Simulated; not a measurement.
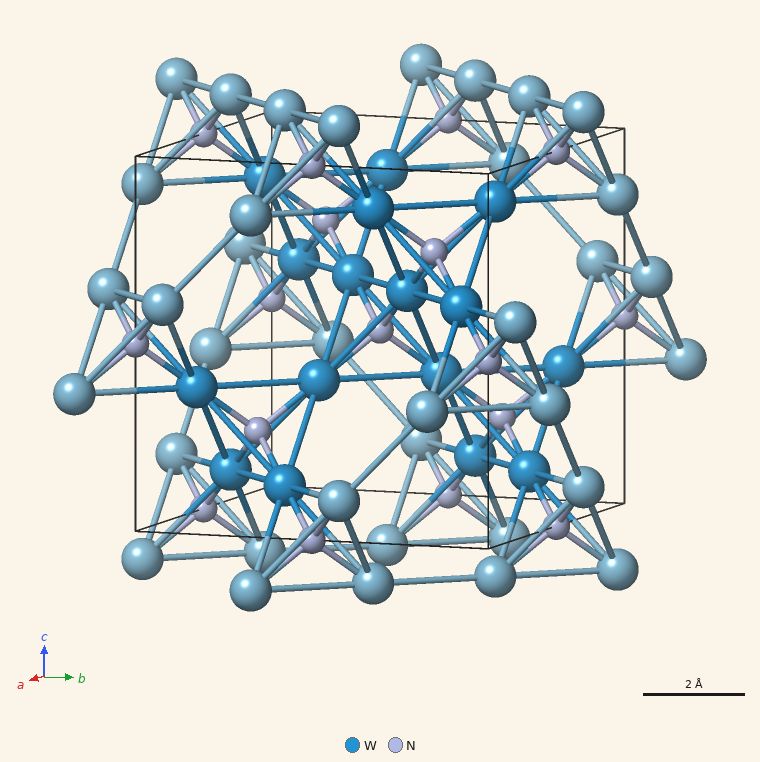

Figure 1. The structure as given in the input (ball-and-stick view of the cell 4 times as large as that of the calculation, set on its symmetry axes, seen slightly off an axis; neighbours outside the cell are drawn fainter).

**Run report: W2N, single-point calculation**

- system: W2N (Fd-3m, 6 atoms in the cell)
- method: DFT PBE, scalar-relativistic, plane waves, PAW, spin-polarised

The structure was made by swapping elements on the sites of another compound; it need not be a known phase. It belongs to a series of runs on one base structure; here: beta-cristobalite type (Fd-3m, No. 227).

The input
```yaml
crystal:
  lattice:
    - [0.0, 3.7480164943, 3.7480164943]
    - [3.7480164943, 0.0, 3.7480164943]
    - [3.7480164943, 3.7480164943, 0.0]
  atoms:
    - { symbol: W, position: [0.625, 0.625, 0.625] }
    - { symbol: W, position: [0.125, 0.625, 0.625] }
    - { symbol: W, position: [0.625, 0.625, 0.125] }
    - { symbol: W, position: [0.625, 0.125, 0.625] }
    - { symbol: "N", position: [0.5, 0.5, 0.5] }
    - { symbol: "N", position: [0.75, 0.75, 0.75] }
basis:
  ecutwfc: 420
kpoints:
  mp_grid: { grid: [4, 4, 4] }
hamiltonian:
  xc: pbe
scf:
  occupations: { method: gaussian, width: 0.1 }
  lower_state_search: "off"
output:
  forces: true
  stress: true
  eigenvalues: true
  populations: true
magnetization:
  spin_polarized: true
```

Run on 1 thread of Arm Neoverse V2, 24 GiB of memory available, shared host.

Command:
```bash
dft run input.yaml --threads 1 --pin off --max-ram 2560MiB --backend cpu --events-out ev --progress --plain --runs-dir out
```

What the program printed
```
band count auto-derived: 47 (N_el = 66.0; filled up to band 33; 40 by the electrons, moments and atoms)
Engine: dft, aarch64-unknown-linux-gnu
Pseudopotentials: kind: paw
Pseudopotential: W, paw, valence charge 14, recommended cutoff 420 eV (normal), W.paw
Pseudopotential: N, paw, valence charge 5, recommended cutoff 420 eV (normal), N.paw
Functional definition: PBE
  parameter kappa = 0.804
  parameter beta = 0.06672455060314922
  exchange = pbe_x(kappa = kappa, mu = beta*pi^2/3)
  correlation = pbe_c(beta = beta)
Crystal: 6 atoms, lattice volume = 105.301 Å³
Basis set: ecut = 420 eV, 2085 PW (Γ), exchange–correlation on 72×72×72 points (8 copies of the dense FFT grid, shifted against one another)
Bands: 47, of which v1, the nominal top of the filled ones, is band 33 counted from 1 (32 counted from 0)
Symmetry: 48 space group operations
Space group: Fd-3m (ITA 227), of the structure as read, at distance tolerance 4.7e-5 Å
k-points: 8 of 64
Non-local potential: W, projectors of the file, l = 0: 3, l = 1: 2, l = 2: 2, l = 3: 1
Non-local potential: N, projectors of the file, l = 0: 2, l = 1: 2, l = 2: 1
PAW form: soft (Blöchl's): semilocal exchange-correlation on the pseudo side does not see the compensation charge
PAW one-centre angular grid: W, 590 points (default); XC on 64 Gauss nodes
PAW one-centre angular grid: N, 110 points (default); XC on 64 Gauss nodes
Initial density: superposition of atomic densities (chi_scale 0.1, normalization cell, long waves kept (reshape's long-wave potential 0.00 eV rms))
Initial wavefunctions: pseudopotential atomic-orbital guess
Functional: x = pbe(κ = 0.804, μ = 0.2195149727645171), c = pbe(β = 0.06672455060314922)
SCF iter   1: F=—  HF=-42283.212708 eV  |F-HF|=—  |Δ(HF+E_count)|=         —  Δρ=7.71e-2 (↑7.71e-2 ↓7.71e-2)  dr2=2.66e1  dr2_m=0.00e0  M=0.000 μB ∫|m|=0.000 μB  β_m=0.30  ethr=3.10e-3  ⟨swp⟩=6.9  Hψ=1616  notcnv=0  defer=8
preconditioner: auto → Resta (q_TF=auto, 2.524 Å⁻¹)  ε∞=4.7  [insulator: Δε(μ)=0.141 eV  Ē_g=10.548 eV  σ=0.100 eV  W_gap=0.55  n_scr=26 (ndim 8)  ℏωp=20.4 eV  f_vac=0.060  D(μ)=1.67/eV (n_scr^D=14)  ε∞_Penn≈4.7]
spin=Collinear: Resta preconditioning applied to the charge; magnetization (m = ρ↑ − ρ↓) channel mixes plain (no charge-response kernel on spin).
SCF iter   2: F=—  HF=-42277.041696 eV  |F-HF|=—  |Δ(HF+E_count)|=    6.17e0  Δρ=3.40e-2 (↑3.40e-2 ↓3.40e-2)  dr2=5.68e0  dr2_m=0.00e0  M=0.000 μB ∫|m|=0.000 μB  β_m=0.42  ethr=3.10e-3  ⟨swp⟩=2.9  Hψ=668  notcnv=0  defer=49
SCF iter   3: F=—  HF=-42270.757339 eV  |F-HF|=—  |Δ(HF+E_count)|=    6.28e0  Δρ=3.91e-2 (↑3.91e-2 ↓3.38e-2)  dr2=2.50e-1  dr2_m=1.22e0  M=5.129 μB ∫|m|=5.129 μB  ethr=3.10e-3  ⟨swp⟩=2.9  Hψ=610  notcnv=0  defer=51
Mixer restart at iter 3: flushing history
SCF iter   4: F=—  HF=-42274.630353 eV  |F-HF|=—  |Δ(HF+E_count)|=         —  Δρ=3.28e-2 (↑3.26e-2 ↓3.28e-2)  dr2=1.58e-1  dr2_m=9.54e-1  M=0.544 μB ∫|m|=0.726 μB  β_m=0.42  ethr=3.78e-4  ⟨swp⟩=4.4  Hψ=1731  notcnv=0  defer=83
SCF iter   5: F=—  HF=-42275.155426 eV  |F-HF|=—  |Δ(HF+E_count)|=   5.25e-1  Δρ=2.17e-2 (↑2.17e-2 ↓2.15e-2)  dr2=5.25e-2  dr2_m=4.24e-1  M=0.177 μB ∫|m|=0.349 μB  β_m=0.71  ethr=2.40e-4  ⟨swp⟩=1.9  Hψ=989  notcnv=0  defer=81
SCF iter   6: F=—  HF=-42275.529892 eV  |F-HF|=—  |Δ(HF+E_count)|=   3.74e-1  Δρ=2.93e-3 (↑2.93e-3 ↓2.81e-3)  dr2=2.27e-3  dr2_m=7.56e-3  M=-0.033 μB ∫|m|=0.035 μB  β_m=0.68  ethr=7.95e-5  ⟨swp⟩=2.0  Hψ=1271  notcnv=0  defer=81
Mixer restart at iter 6: flushing history
SCF iter   7: F=—  HF=-42275.534541 eV  |F-HF|=—  |Δ(HF+E_count)|=         —  Δρ=2.97e-4 (↑2.97e-4 ↓2.97e-4)  dr2=6.58e-4  dr2_m=0.00e0  M=0.000 μB ∫|m|=0.000 μB  β_m=0.68  ethr=3.44e-6  ⟨swp⟩=4.1  Hψ=785  notcnv=0  defer=24
SCF iter   8: F=—  HF=-42275.534668 eV  |F-HF|=—  |Δ(HF+E_count)|=   1.28e-4  Δρ=1.73e-4 (↑1.73e-4 ↓1.73e-4)  dr2=2.15e-4  dr2_m=0.00e0  M=0.000 μB ∫|m|=0.000 μB  β_m=0.84  ethr=9.97e-7  ⟨swp⟩=1.5  Hψ=444  notcnv=0  defer=24
SCF iter   9: F=—  HF=-42275.534814 eV  |F-HF|=—  |Δ(HF+E_count)|=   1.46e-4  Δρ=1.33e-4 (↑1.33e-4 ↓1.33e-4)  dr2=8.65e-5  dr2_m=0.00e0  M=0.000 μB ∫|m|=0.000 μB  β_m=0.75  ethr=3.25e-7  ⟨swp⟩=2.0  Hψ=454  notcnv=0  defer=24
SCF iter  10: F=—  HF=-42275.535056 eV  |F-HF|=—  |Δ(HF+E_count)|=   2.41e-4  Δρ=2.11e-5 (↑2.11e-5 ↓2.11e-5)  dr2=1.85e-6  dr2_m=0.00e0  M=0.000 μB ∫|m|=0.000 μB  β_m=0.88  ethr=1.31e-7  ⟨swp⟩=2.0  Hψ=452  notcnv=0  defer=24
SCF iter  11: F=-42275.535060 eV  HF=-42275.535060 eV  |F-HF|=1.65e-7  |Δ(HF+E_count)|=   4.11e-6  Δρ=5.19e-6 (↑5.19e-6 ↓5.19e-6)  dr2=9.91e-8  dr2_m=0.00e0  M=0.000 μB ∫|m|=0.000 μB  ethr=1.52e-10  ⟨swp⟩=12.0  Hψ=1952  notcnv=0
SCF 1 converged in 11 iterations: F = -42275.535060 eV  dr2 = 9.91e-8
  greatest PAW one-centre occupation: 0.999 electrons in one spin orbital (limit 2), on the W atom at site 3 (counted from 0), in its partial waves of l = 0
```

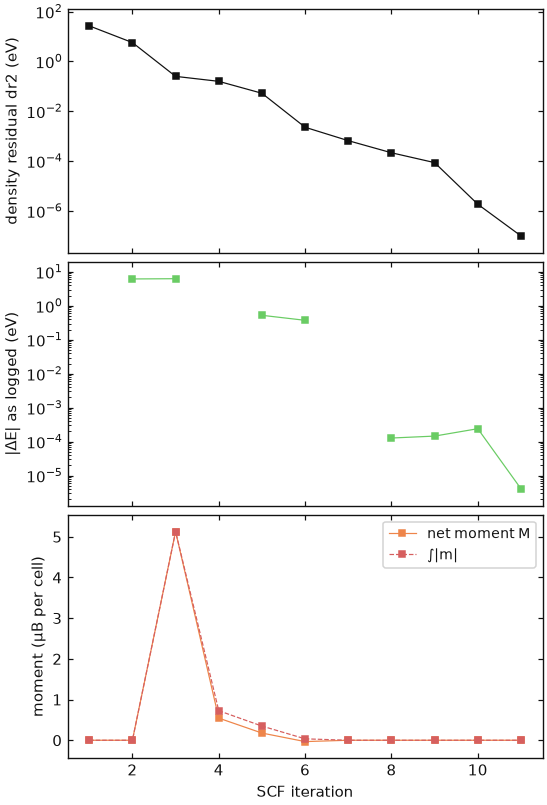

Figure 2. Convergence of the self-consistent field: density residual dr2, size of the energy change and magnetic moment against the SCF iteration. The residual falls at every step. The net moment starts and ends at 0.0 μB per cell, with excursions between 0.0 and 5.1 on the way, and ∫|m| falls to zero.

```
SCF converged after 11 iterations
Magnetization: 0.0000 μB (33.0000 up, 33.0000 down)
Absolute magnetization: 0.0000 μB (∫|ρ↑−ρ↓|)
Spin contamination: 0.0000 ħ² per cell (⟨S²⟩ above its minimum at these occupations)
Per-site moments (μB) at R_I (Å): [(0.0, 0.6694622339350468), (0.0, 0.6694622339350468), (0.0, 0.6694622339350468), (0.0, 0.6694622339350468), (0.0, 0.6694622339350468), (0.0, 0.6694622339350468)]
Free energy (F): -42275.535060 eV
Harris-Foulkes:  -42275.535060 eV  (|F-HF|=1.65e-7)
Internal energy: -42275.528343 eV  (E = F + TS)
E sigma→0 (E₀):  -42275.531702 eV
Entropy (-TS):   -0.006717 eV (-1.120 meV/atom)
Fermi energy:    12.936181 eV
--- Per-component energies (eV) ---
  E_band       = -867.919472
  E_kinetic    = 2170.027495
  E_local      = -7086.788410  (includes V_loc(G=0)·N_el)
  E_nonlocal   = 123.588012
  E_hartree    = 2806.648368
  E_xc         = -1204.808745
  E_vxc        = -1129.527609  (∫ρ·V_xc dr)
  E_paw        = -34522.750516  (= ΣΔE_a)
  E_vpaw       = -558.522416  (= ΣTr[D̂ρ^β])
  E_aug_tail   = -0.000012  (compensation charges beyond the density's cutoff)
  E_ewald      = -4561.444535
  E_smearing   = -0.006717  (= −TS)
  E_closure    = 0.000000  (closes the sum)
  Σ components = -42275.535060   (vs F -42275.535060, Δ=0.00e0)
--- Forces (eV/Å), atoms counted from 1 ---
  atom   1  W      0.00000000    -0.00000000    -0.00000000
  atom   2  W      0.00000000    -0.00000000     0.00000000
  atom   3  W      0.00000000    -0.00000000    -0.00000000
  atom   4  W      0.00000000     0.00000000    -0.00000000
  atom   5  N      0.00000000    -0.00000000    -0.00000000
  atom   6  N      0.00000000     0.00000000     0.00000000
  max |Σ_I F_I| component: 1.48e-16 eV/Å
--- Stress (GPa, compression-positive) ---
      140.739269       0.000000       0.000000
        0.000000     140.739269       0.000000
       -0.000000      -0.000000     140.739269
  P = ⅓ Tr σ = 140.7393 GPa (1407.393 kbar)
--- Band table (eV; the first three rows and the last of 16) ---
  k-point 0 ↑: bands = ["-60.8690", "-60.6217", "-60.6217", "-60.6217", "-29.1604", "-26.6211", "-26.6211", "-26.6211", "-25.1128", "-25.1128", "-24.7881", "-24.7881", "-24.7881", "-24.4083", "-24.4083", "-24.4083", "-9.3249", "0.1529", "0.1529", "0.1529", "1.2772", "7.8757", "9.2221", "9.2221", "9.2778", "9.2778", "9.2778", "10.6699", "10.6699", "10.6699", "11.6146", "11.6146", "11.6146", "15.5598", "15.5598", "15.5598", "15.7404", "15.7404", "17.9152", "17.9152", "17.9152", "19.1886", "19.1886", "19.1886", "19.2423", "19.2423", "19.7549"]
  k-point 1 ↑: bands = ["-60.8436", "-60.6481", "-60.6217", "-60.6217", "-28.9141", "-26.8352", "-26.5709", "-26.5709", "-25.0753", "-25.0753", "-24.9619", "-24.8075", "-24.8075", "-24.5001", "-24.5001", "-24.4082", "-8.5615", "-1.6728", "0.5380", "0.5380", "2.8231", "7.5958", "7.7082", "7.7082", "8.4398", "10.0266", "10.0266", "10.6339", "11.1630", "11.1630", "11.9306", "11.9306", "12.3881", "14.9395", "14.9395", "15.4830", "15.5879", "15.5879", "17.0050", "17.0050", "17.1712", "18.4995", "18.4995", "19.1876", "19.5647", "20.4743", "20.4743"]
  k-point 2 ↑: bands = ["-60.8081", "-60.6845", "-60.6217", "-60.6217", "-28.5725", "-27.1652", "-26.5177", "-26.5177", "-25.1096", "-24.9981", "-24.9981", "-24.8688", "-24.8688", "-24.5925", "-24.5925", "-24.4081", "-7.5457", "-3.1148", "0.9967", "0.9967", "4.0652", "6.1587", "6.7479", "6.7479", "9.3117", "10.2373", "10.2373", "10.6767", "11.5444", "12.0431", "12.0431", "12.6848", "12.6848", "12.9587", "12.9587", "15.4087", "15.5878", "15.5878", "16.5765", "16.5765", "18.2213", "18.6471", "18.6474", "18.6474", "19.1865", "20.6752", "20.6752"]
  k-point 7 ↓: bands = ["-60.7466", "-60.7466", "-60.6217", "-60.6217", "-27.9186", "-27.9186", "-26.4145", "-26.4145", "-25.1118", "-25.1118", "-24.9253", "-24.9253", "-24.7106", "-24.7106", "-24.5852", "-24.5852", "-5.5569", "-5.5569", "1.9116", "1.9116", "5.0821", "5.0821", "5.3696", "5.3696", "10.6665", "10.6665", "11.0805", "11.0805", "11.4042", "11.4042", "12.1106", "12.1106", "13.4342", "13.4342", "13.7679", "13.7679", "15.2279", "15.2279", "15.3048", "15.3048", "18.1579", "18.1579", "18.2497", "18.2497", "21.0510", "21.0510", "21.2648"]
--- Löwdin populations: 6 sites ---
  site symbol       q [e]    m [muB]
     0      W     13.7966     0.0000
     1      W     13.7966     0.0000
     2      W     13.7966     0.0000
     3      W     13.7966     0.0000
     4      N      5.2242     0.0000
     5      N      5.2242     0.0000
  spilling = 0.005535 (of n_electrons = 66.000000)
```

File populations.tsv
```
# site	symbol	l	j	q_up	q_dn
# orbitals = lowdin
# n_electrons = 66.000000
# spilling = 0.005535
0	W	0_5S	-	0.962793	0.962793
0	W	0_6S	-	0.467328	0.467328
0	W	1_5P	-	2.979261	2.979261
0	W	2_5D	-	2.488896	2.488896
1	W	0_5S	-	0.962793	0.962793
1	W	0_6S	-	0.467328	0.467328
1	W	1_5P	-	2.979261	2.979261
1	W	2_5D	-	2.488896	2.488896
2	W	0_5S	-	0.962793	0.962793
2	W	0_6S	-	0.467328	0.467328
2	W	1_5P	-	2.979261	2.979261
2	W	2_5D	-	2.488896	2.488896
3	W	0_5S	-	0.962793	0.962793
3	W	0_6S	-	0.467328	0.467328
3	W	1_5P	-	2.979261	2.979261
3	W	2_5D	-	2.488896	2.488896
4	N	0_2S	-	0.638713	0.638713
4	N	1_2P	-	1.973401	1.973401
5	N	0_2S	-	0.638713	0.638713
5	N	1_2P	-	1.973401	1.973401
```

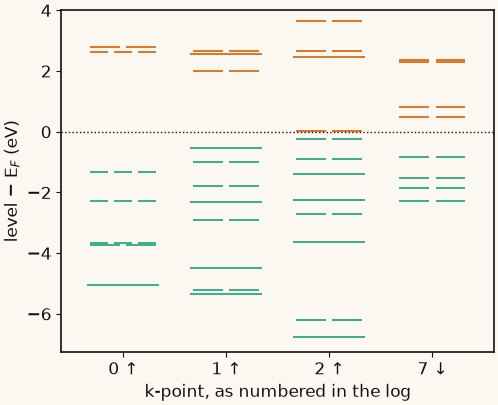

Figure 3. Kohn–Sham levels near the Fermi level (dotted) at the few k-points that the log prints; levels within 0.02 eV of each other stand side by side. The system is metallic on the full mesh.

Results in brief

| quantity | value |
| --- | --- |
| outcome | converged |
| space group (tolerance 0.01 Å) | Fd-3m (227) |
| electrons treated | 66 |
| free energy | −42275.5351 eV |
| Fermi energy | 12.936 eV |
| gap on the k-point mesh | none (metallic) |
| net moment of the cell | 0.00 μB |
| integrated absolute moment | 0.00 μB |
| pressure | 140.74 GPa |
| largest force (length of the vector) | under 0.001 eV/Å |
| wall time | 4 s |
| peak memory | 0.37 GiB |

Notes

The program warns: spin is on but no starting moments are given; the state was not tested for a lower one. Spin–orbit coupling is left out, which matters for W. The cell is under a pressure of 141 GPa at this level, so it is not at its equilibrium volume.
